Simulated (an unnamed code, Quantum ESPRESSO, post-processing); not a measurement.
# Ballistic transmission: 3 layers of hexagonal BN between Cu(111) leads, 2.3 Å off each face, part 4 of 4

Aim: the zero-bias transmission with pwcond for this junction: 3 layers of hexagonal BN between Cu(111) leads, 2.3 Å off each face.

Quantum ESPRESSO 7.5; plane-wave DFT, LDA, GBRV ultrasoft pseudopotentials; cross-check by the unnamed code with PAW datasets.

So far. Step 3 (The open system): At no point does T exceed the number of channels. Step 5 (The open system, with ikind = 2): The message: “init_orbitals (1): Too big atomic spheres”. ikind = 2 asks for a second, right-hand lead, for which no boundary (bdr) or run was given; ikind = 1 fits one lead on both sides.

## 6. Cross-check with the unnamed code

As a check, the same structure is run in the unnamed code.

Level of this step: plane-wave DFT, LDA, unnamed-code PAW (unnamed code).

Input file input.yaml:

```yaml
crystal:
  lattice:
    - [2.5738686835, 0.0, 0.0]
    - [1.2869343418, 2.2290356659, 0.0]
    - [0.0, 0.0, 36.4786597582]
  atoms:
    - { symbol: Cu, position: [0.0, 0.0, 0.0] }
    - { symbol: Cu, position: [0.333333333, 0.333333333, 0.0576105316] }
    - { symbol: Cu, position: [0.666666667, 0.666666667, 0.1152210632] }
    - { symbol: Cu, position: [0.0, 0.0, 0.1728315947] }
    - { symbol: Cu, position: [0.333333333, 0.333333333, 0.2304421263] }
    - { symbol: Cu, position: [0.666666667, 0.666666667, 0.2880526579] }
    - { symbol: B, position: [0.666666667, 0.666666667, 0.3511032199] }
    - { symbol: "N", position: [0.0, 0.0, 0.3511032199] }
    - { symbol: B, position: [0.0, 0.0, 0.4423894684] }
    - { symbol: "N", position: [0.666666667, 0.666666667, 0.4423894684] }
    - { symbol: B, position: [0.666666667, 0.666666667, 0.5336757169] }
    - { symbol: "N", position: [0.0, 0.0, 0.5336757169] }
    - { symbol: Cu, position: [0.666666667, 0.666666667, 0.596726279] }
    - { symbol: Cu, position: [0.0, 0.0, 0.6543368105] }
    - { symbol: Cu, position: [0.333333333, 0.333333333, 0.7119473421] }
    - { symbol: Cu, position: [0.666666667, 0.666666667, 0.7695578737] }
    - { symbol: Cu, position: [0.0, 0.0, 0.8271684053] }
    - { symbol: Cu, position: [0.333333333, 0.333333333, 0.8847789368] }
    - { symbol: Cu, position: [0.666666667, 0.666666667, 0.9423894684] }
kpoints:
  mp_grid: { grid: [11, 11, 1] }
hamiltonian:
  xc: lda
scf:
  occupations: { method: fermi_dirac, width: 0.1 }
  convergence: { dr2_threshold: 1.0e-08 }
output:
  transmission: { leads: [[0, 3]], e_range: [-0.4, 0.4], de: 0.4, kmesh: [12, 12] }
  write_potential: true
  write_density: true
  volumetric_format: npy
  elf: true
```

Started as:

```
dft run input.yaml --threads 4 --pin off --max-ram 8192MiB --backend cpu --events-out ev --progress --plain --runs-dir out
```

Numbers of over 12 decimals in the logs are rounded to 6 here.

Log:

```text
Engine: dft, aarch64-unknown-linux-gnu
Pseudopotentials: kind: paw
Pseudopotential: Cu, paw, valence charge 19, recommended cutoff 420 eV (normal), Cu.paw
Pseudopotential: B, paw, valence charge 3, recommended cutoff 420 eV (normal), B.paw
Pseudopotential: N, paw, valence charge 5, recommended cutoff 420 eV (normal), N.paw
Functional definition: SPW92
  exchange = slater_x
  correlation = pw_c
Crystal: 19 atoms, lattice volume = 209.287 Å³
Basis set: ecut = 420 eV, 4183 PW (Γ)
Bands: 163, of which v1, the nominal top of the filled ones, is band 136 counted from 1 (135 counted from 0)
Symmetry: 6 space group operations
Space group: P3m1 (ITA 156), of the structure as read, at distance tolerance 5.9e-5 Å
k-points: 16 of 121 (time reversal used)
Non-local potential: Cu, projectors of the file, l = 0: 3, l = 1: 2, l = 2: 3, l = 3: 1
Non-local potential: B, projectors of the file, l = 0: 2, l = 1: 2, l = 2: 1
Non-local potential: N, projectors of the file, l = 0: 2, l = 1: 2, l = 2: 1
PAW form: soft (Blöchl's): semilocal exchange-correlation on the pseudo side does not see the compensation charge
PAW frozen core: Cu, regenerated for the run's functional, and the local potential with it (the file was generated under x = pbe(κ = 0.804, μ = 0.219515), c = pbe(β = 0.066725))
PAW frozen core: B, regenerated for the run's functional, and the local potential with it (the file was generated under x = pbe(κ = 0.804, μ = 0.219515), c = pbe(β = 0.066725))
PAW frozen core: N, regenerated for the run's functional, and the local potential with it (the file was generated under x = pbe(κ = 0.804, μ = 0.219515), c = pbe(β = 0.066725))
PAW one-centre angular grid: Cu, 590 points (default); XC on 64 Gauss nodes
PAW one-centre angular grid: B, 110 points (default); XC on 64 Gauss nodes
PAW one-centre angular grid: N, 110 points (default); XC on 64 Gauss nodes
Initial density: superposition of atomic densities (neutral atoms: chi_scale 0, normalization atom), corrected by the library's trained network
Initial wavefunctions: pseudopotential atomic-orbital guess
Functional: x = slater, c = lda
SCF iter   1: F=—  HF=-86800.935717 eV  |F-HF|=—  |Δ(HF+E_count)|=         —  Δρ=2.18e-2  dr2=3.78e0  ethr=1.77e-3  ⟨swp⟩=5.1  Hψ=7886  notcnv=0  defer=192
preconditioner: auto → LDOS  [metal: Δε(μ)=0.067 eV  Ē_g=9.915 eV  σ=0.100 eV  W_gap=0.17  n_scr=62 (ndim 8)  ℏωp=33.2 eV  f_vac=0.051  D(μ)=3.69/eV (n_scr^D=20)  β→1.0]
SCF iter   2: F=—  HF=-86801.973740 eV  |F-HF|=—  |Δ(HF+E_count)|=    1.04e0  Δρ=6.29e-2  dr2=4.54e0  ethr=1.39e-3  ⟨swp⟩=2.0  Hψ=5160  notcnv=0  defer=248
SCF iter   3: F=—  HF=-86801.186545 eV  |F-HF|=—  |Δ(HF+E_count)|=   7.87e-1  Δρ=3.88e-2  dr2=1.75e0  ethr=1.39e-3  ⟨swp⟩=2.0  Hψ=3163  notcnv=0  defer=237
SCF iter   4: F=—  HF=-86800.734361 eV  |F-HF|=—  |Δ(HF+E_count)|=   4.52e-1  Δρ=8.54e-3  dr2=1.10e-1  ethr=6.46e-4  ⟨swp⟩=2.2  Hψ=4271  notcnv=0  defer=237
SCF iter   5: F=—  HF=-86800.714420 eV  |F-HF|=—  |Δ(HF+E_count)|=   1.99e-2  Δρ=2.46e-3  dr2=1.76e-2  ethr=4.08e-5  ⟨swp⟩=2.0  Hψ=4833  notcnv=0  defer=238
SCF iter   6: F=—  HF=-86800.712674 eV  |F-HF|=—  |Δ(HF+E_count)|=   1.75e-3  Δρ=6.25e-4  dr2=8.57e-4  ethr=6.49e-6  ⟨swp⟩=2.1  Hψ=3279  notcnv=0  defer=238
SCF iter   7: F=—  HF=-86800.712592 eV  |F-HF|=—  |Δ(HF+E_count)|=   8.14e-5  Δρ=1.79e-4  dr2=1.84e-4  ethr=3.16e-7  ⟨swp⟩=2.0  Hψ=3210  notcnv=0  defer=238
SCF iter   8: F=—  HF=-86800.712608 eV  |F-HF|=—  |Δ(HF+E_count)|=   1.56e-5  Δρ=1.25e-4  dr2=4.10e-5  ethr=6.78e-8  ⟨swp⟩=2.1  Hψ=2764  notcnv=0  defer=238
SCF iter   9: F=—  HF=-86800.712624 eV  |F-HF|=—  |Δ(HF+E_count)|=   1.56e-5  Δρ=3.58e-5  dr2=3.57e-6  ethr=1.51e-8  ⟨swp⟩=2.0  Hψ=3376  notcnv=0  defer=238
SCF iter  10: F=—  HF=-86800.712330 eV  |F-HF|=—  |Δ(HF+E_count)|=   2.94e-4  Δρ=1.80e-5  dr2=9.39e-7  ethr=1.32e-9  ⟨swp⟩=2.0  Hψ=3613  notcnv=0  defer=238
SCF iter  11: F=—  HF=-86800.712330 eV  |F-HF|=—  |Δ(HF+E_count)|=   7.49e-8  Δρ=1.53e-5  dr2=3.20e-7  ethr=3.47e-10  ⟨swp⟩=2.1  Hψ=4377  notcnv=0  defer=238
SCF iter  12: F=—  HF=-86800.712330 eV  |F-HF|=—  |Δ(HF+E_count)|=   5.35e-8  Δρ=4.22e-6  dr2=3.15e-8  ethr=1.18e-10  ⟨swp⟩=2.0  Hψ=3626  notcnv=0  defer=238
SCF iter  13: F=-86800.712330 eV  HF=-86800.712330 eV  |F-HF|=4.35e-9  |Δ(HF+E_count)|=   3.25e-9  Δρ=1.19e-6  dr2=4.68e-9  ethr=3.69e-12  ⟨swp⟩=8.3  Hψ=8369  notcnv=0
SCF 1 converged in 13 iterations: F = -86800.712330 eV  dr2 = 4.68e-9
  greatest PAW one-centre occupation: 1.000 electrons in one spin orbital (limit 2), on the Cu atom at site 12 (counted from 0), in its partial waves of l = 0
transmission: 88 of 874 steps passed
transmission: 176 of 874 steps passed
[...]
transmission: 874 of 874 steps passed
SCF converged after 13 iterations
Free energy (F): -86800.712330 eV
Harris-Foulkes:  -86800.712330 eV  (|F-HF|=4.35e-9)
Internal energy: -86800.588588 eV  (E = F + TS)
E sigma→0 (E₀):  -86800.650459 eV
Entropy (-TS):   -0.123742 eV (-6.513 meV/atom)
Fermi energy:    14.014135 eV
--- Per-component energies (eV) ---
  E_band       = -5221.564808
  E_kinetic    = 4443.113859
  E_local      = -245905.905893  (includes V_loc(G=0)·N_el)
  E_nonlocal   = 5306.927452
  E_hartree    = 119365.263962
  E_xc         = -1426.340419
  E_vxc        = -1836.210035  (∫ρ·V_xc dr)
  E_paw        = -21292.136712  (= ΣΔE_a)
  E_vpaw       = -5960.016955  (= ΣTr[D̂ρ^β])
  E_aug_tail   = 0.002835  (compensation charges beyond the density's cutoff)
  E_ewald      = 52702.263111
  E_core_change = 6.223216  (= ΣΔE_core)
  E_smearing   = -0.123742  (= −TS)
  E_closure    = -0.000000  (closes the sum)
  Σ components = -86800.712330   (vs F -86800.712330, Δ=0.00e0)
--- Band table (eV; the first three rows and the last of 16) ---
  k-point 0: bands = [... 132 lower, 12.1177, 12.1177, 12.2153, 12.2153, 12.2975, 12.2975, 12.3505, 12.3505, ... 23 higher]
  k-point 1: bands = [... 132 lower, 12.1263, 12.1743, 12.2232, 12.3053, 12.3584, 12.3671, 12.6327, 13.0136, ... 23 higher]
  k-point 2: bands = [... 132 lower, 12.2397, 12.2609, 12.3229, 12.3772, 12.5222, 12.8650, 13.3276, 13.9144, ... 23 higher]
  k-point 15: bands = [... 132 lower, 16.3426, 16.3603, 16.3715, 16.4096, 16.4300, 16.5422, 16.6939, 16.8849, ... 23 higher]
--- Transmission ---
  basis      : 55 plane waves across, 46 finite elements along
  points     : 19, standing for a mesh of 12 x 12
  energies   : 3 from -0.400000 to 0.400000 eV about the Fermi level, 0.400000 eV apart; the leads are filled to 0.000000 eV, and channels, transmission and decay are at 0.000000 eV
  crystal 0  : Cu3, at the sites [0, 3], period 6.3047 Å, over 27.32 Å; its Hamiltonian steps by up to 97.4 meV: too much for a lead, lay more layers or, if its atoms are ordered, name the step of that order
    offset         : up to 0.0000 Å between an atom of the period and one for which it stands
    channels       : 8.125000e-1 a spin
    conductance    : none, the energies end too early or step too widely for 300 K: set another output.transmission.e_range or a lower de, or, where they end at an eighth of basis.ecutwfc, a higher one
    slowest decay  : 0.0806 /Å at (0.0833, 0.0000)
  junction   : crystal 0 to crystal 0, -1.75 to 28.43 Å
    transmission   : 7.634566e-4 a spin
    conductance    : none, the energies end too early or step too widely for 300 K: set another output.transmission.e_range or a lower de, or, where they end at an eighth of basis.ecutwfc, a higher one
```

Run time: 28 s. Hardware: 4 threads of Arm Neoverse V2, shared host; peak memory 1.1 GiB.

Read from the output:

```
free energy                                  : -86800.7123 eV
energy at zero smearing                      : -86800.6505 eV
smearing term TS                             : 0.1237 eV
Fermi energy                                 : 14.01 eV
symmetry operations                          : 6
transmission at the Fermi level, one spin    : 7.63e-4
lead channels at the Fermi level, one spin   : 0.8125
step of the lead's Hamiltonian over a period : 97.4 meV
```

Per spin; mean over the k mesh across the current. The transmission, zone mean by energy, zero at the Fermi level:

```
energy (eV)  transmission, zone mean
     -0.400                   7.8e-4
      0.000                   7.6e-4
      0.400                  0.00113
```

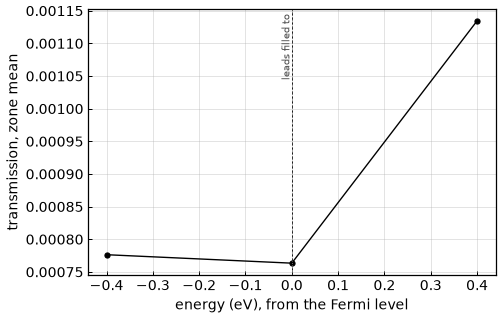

Transmission, zone mean, plotted against energy.

Per spin; mean over the k mesh across the current. The open channels, zone mean stays at 0.812 for energy from -0.4 to 0.4 eV.

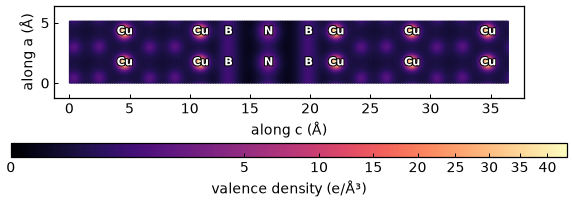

Valence density in the ca plane at fractional y = 0.667, with atoms of Cu and B and N within 0.2 Å of it. It is the smooth field of the valence electrons, not physical close to the nuclei. The colour scale is stretched toward low values.

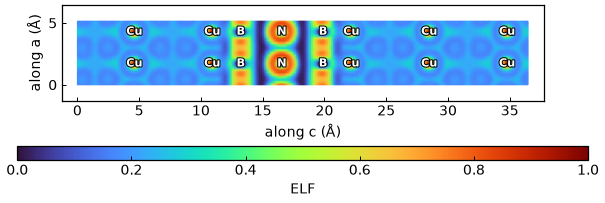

ELF in the ca plane at fractional y = 0.667, with atoms of Cu and B and N within 0.2 Å of it. It is the smooth field of the valence electrons, not physical close to the nuclei.

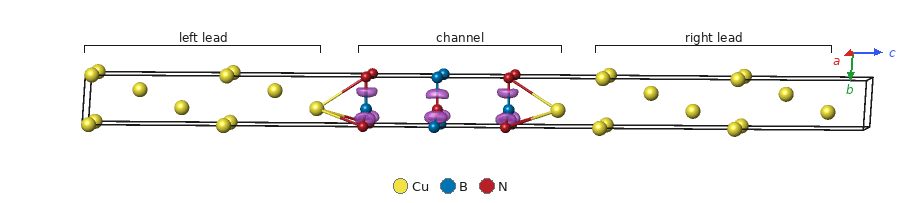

Surface of ELF = 0.85. Bonds to atoms that aren't drawn are left out.

The unnamed code finds T = 7.6e-4 against pwcond's 7.9e-4.

## 7. All levels side by side

All levels:

```
                   step  T at the Fermi level (per spin)  conductance (G0)  r.m.s. T(E) from the first  CPU time of the step (s)  peak memory (GiB)
                unnamed                          7.63e-4                 -                           0                     104.6              1.131
                 pwcond                          7.86e-4           7.86e-4                     9.02e-5                         -                  -
pwcond, changed setting                          7.86e-4           7.86e-4                     9.03e-5                         -                  -
```

Per spin; mean over the k mesh across the current. Transmission, zone mean against energy, zero at the Fermi level:

```
energy (eV)  unnamed   pwcond  pwcond, changed setting
     -0.400   7.8e-4   8.1e-4                   8.1e-4
      0.000   7.6e-4   7.9e-4                   7.9e-4
      0.400  0.00113  0.00128                  0.00128
```

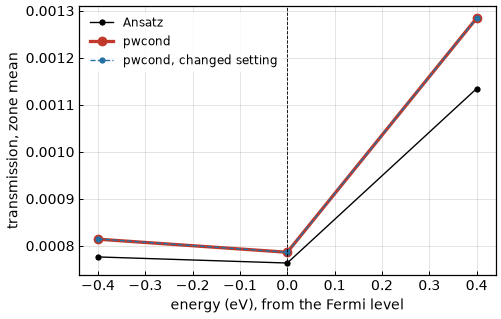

Transmission, zone mean, plotted against energy.

## 8. By hand

The Landauer sum over the mesh, Σ w T = 0.0417 × 0.00376 + 0.0833 × 0.00182 + 0.0417 × 0.00339 + … = 7.86e-4.

G = 0.000786 × 77.48 µS = 0.0609 µS a cell. Times the area of 5.737 Å², the resistance-area product is A/G = 942 fΩ m², the leads' contact resistance included.

Free electrons at 1 an atom (3 atoms in 36.2 Å³) have k_F = 1.349 1/Å and offer A k_F²/4π = 0.83 channels per spin; the lead has 0.77 on this mesh.

## 9. Outcome

| Property | Result |
| --- | --- |
| conductance from T at the Fermi level, a cell (G₀ = 2e²/h) | 7.9e-4 G₀ |
| conductance per area | 1.06 S/μm² |
| lead channels per spin | 0.77 |
| the same conductance by the unnamed code | 7.6e-4 G₀ |

In words: The junction conducts 7.9e-4 G₀ a cell at the Fermi level (LDA, GBRV ultrasoft). At the Fermi level the junction passes 0.10 % of what the leads offer, the tunnelling regime. At the Fermi level pwcond and the unnamed code differ by 3.0 %, a close match. The unnamed code finds a step of 97 meV across the lead's period inside the junction cell: the lead is too short to be bulk-like, which bears on both codes. The codes count unlike numbers of lead channels on 4 % of the mesh. Points with over 2.5 times the mean carry 50 % of T, so the mean leans on few points, and the mesh was not tested. Over -0.4 to 0.4 eV, T lies between 7.9e-4 and 0.0013 per spin. The geometry is as built, not relaxed, and the leads are short. A semilocal barrier gap is too small, so real barriers mostly pass less.

[Logs are printed without paths, hosts, clocks, repeated set-up lines and the standing remarks that a program may print on its own settings, such as how far it seeks lower states.]

[Hosts, paths, dates, database ids (printed as entryN), source tags and the programs' standing remarks are cut or masked in the printed files.]

[Maps of the electrostatic potential energy from the unnamed code leave out the sawtooth potential of an applied field or a dipole correction, so their vacuum need not be flat; planar profiles and work functions include it.]
